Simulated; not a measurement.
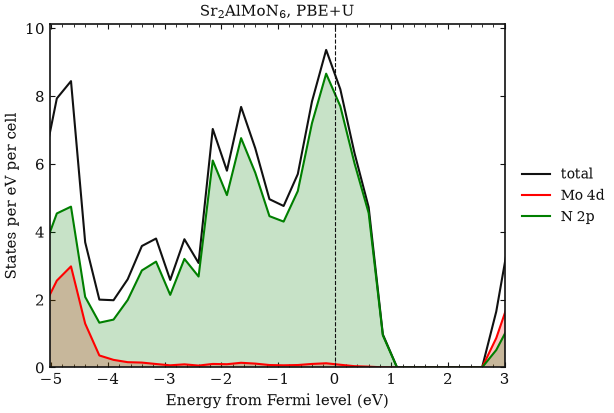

Density of states. Energies are counted from the Fermi level. The partial curves are projected on Löwdin-orthogonalised atomic shells.

Structure: Sr2AlMoN6, space group P1, 10 atoms in the cell.

DFT with PBE, PAW plane waves, Ueff = 0.72 eV on Mo d; intersite V = 1.16 eV between Mo d and N p, spin-polarised, 4×4×5 k mesh, Fermi-Dirac smearing of 0.1 eV.

Metal or insulator, and how many states lie at the Fermi level?

Answer. It is a metal. The density of states at the Fermi level is about 8.8 per eV and cell (mean within 0.25 eV), or 0.88 per atom.

Which states dominate at the Fermi level?

Answer. By projected weight, the states within 0.3 eV of the Fermi level are N 2p almost alone.

The run may have settled in a state above the lowest, so this need not be the ground state. The structure was built from a prototype or by substitution, so it need not be a known phase. The atoms aren't at rest in this cell (largest force 4.0 eV/Å), so the relaxed material can differ. Some starting moments didn't survive the run. The cell is at 16 GPa in this functional.

Timing: the run behind this (10 atoms in its input) needed 5.5 min on 2 threads (processor not recorded). The program was a development build.
